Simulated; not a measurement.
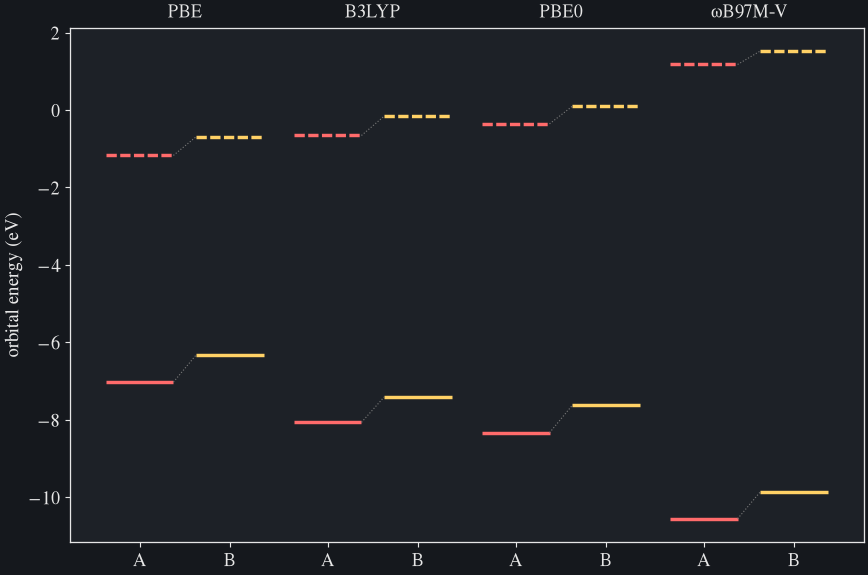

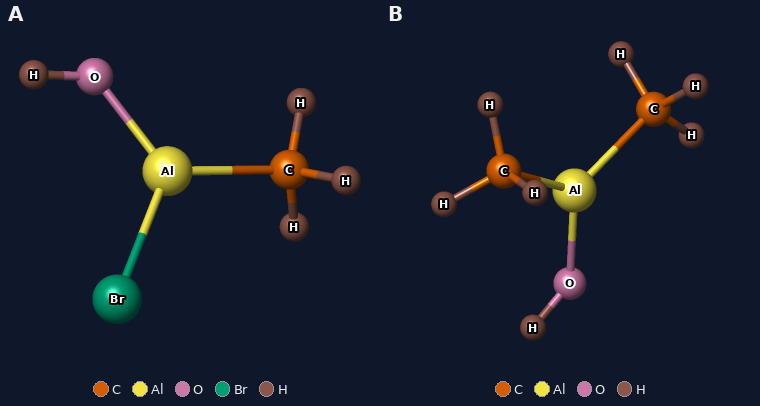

One change: A, CH₄AlBrO (SMILES [CH3][Al]([OH])[Br]), becomes B, C₂H₇AlO (SMILES [CH3][Al]([CH3])[OH]). Br on Al is replaced by CH₃. HOMO (solid) and LUMO (dashed) computed in def2-TZVPP at PBE0-D4/def2-TZVP geometries, both minima by their frequencies, gas phase. Empty levels above zero depend strongly on the basis.

### What does the change do to HOMO and LUMO?

PBE: the HOMO rises by 0.70 eV, the LUMO rises by 0.48 eV, and the separation goes from 5.85 to 5.64 eV. B3LYP: the HOMO rises by 0.65 eV, the LUMO rises by 0.49 eV, and the separation goes from 7.41 to 7.25 eV. PBE0: the HOMO rises by 0.70 eV, the LUMO rises by 0.45 eV, and the separation goes from 7.98 to 7.72 eV. ωB97M-V: the HOMO rises by 0.69 eV, the LUMO rises by 0.35 eV, and the separation goes from 11.73 to 11.39 eV.

### Do the functionals agree on the effect?

They agree on the direction for both levels; the HOMO shift lies between 0.65 and 0.70 eV and the LUMO shift between 0.35 and 0.49 eV, while the separations themselves differ by up to 5.9 eV between functionals.
